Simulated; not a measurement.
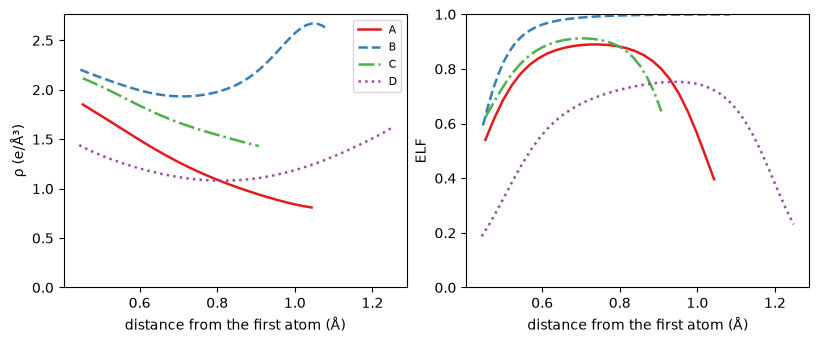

The picture shows: C$_{2}$H$_{6}$BSi (charge +1). Electron density and ELF along straight lines between neighbouring atoms. The curves leave out the atomic cores.

Geometry: PBE0-D4/def2-TZVP.

These are results of an electronic-structure code, RKS PBE0-D4/def2-TZVPP, not measurements.

The calculation's input:

```
crystal:
  periodic: [false, false, false]
  atoms:
    - {symbol: B, position_ang: [-1.100797, 0.953215, 0.204518]}
    - {symbol: C, position_ang: [-0.007035, 0.714904, -0.719647]}
    - {symbol: C, position_ang: [-0.401051, -0.531444, 0.355124]}
    - {symbol: Si, position_ang: [1.444608, -0.254364, -0.225092]}
    - {symbol: H, position_ang: [-2.028057, 1.506189, 0.666496]}
    - {symbol: H, position_ang: [-0.353124, 0.481671, -1.732440]}
    - {symbol: H, position_ang: [2.279692, 0.219277, 0.885091]}
    - {symbol: H, position_ang: [1.977036, -1.169620, -1.241320]}
    - {symbol: H, position_ang: [-0.986112, -1.418304, 0.139360]}
    - {symbol: H, position_ang: [-0.175259, -0.339017, 1.417895]}
basis:
  gaussian: {orbitals: def2-TZVPP}
total_charge: 1
hamiltonian: {xc: pbe0, dispersion: d4}
output: {orbitals: {seedname: orbitals}}
```

Run with:

```sh
dft run in.yaml --threads 2 --pin off --events-out ev --progress --plain --max-ram 4352MiB
```

### Which curve belongs to which contact (C–B, C–C, C–H and C–Si)? The first atom named is at distance zero.

Curve A: C–Si (1.81 Å): the density is about 0.94 e/Å³ at the midpoint; the ELF peaks at about 0.90 between the atoms: a covalent bond. Curve B: C–H (1.08 Å): the density is about 2.1 e/Å³ at the midpoint; the ELF climbs to about 1 towards the hydrogen, as it does in any bond to H: an ordinary covalent bond to hydrogen. Curve C: C–B (1.45 Å): ρ at the midpoint is about 1.6 e/Å³; the ELF peaks at about 0.90 between the atoms (a covalent bond). Curve D: C–C (1.69 Å): the density is about 1.1 e/Å³ at the midpoint; the ELF peaks at about 0.75 between the atoms (localised, covalent bonding).

The PBE0-D4/def2-TZVPP run behind this (10 atoms in its input) took 6 s on 2 threads of Arm Neoverse N1. The host was shared with other jobs. The program was a development build.
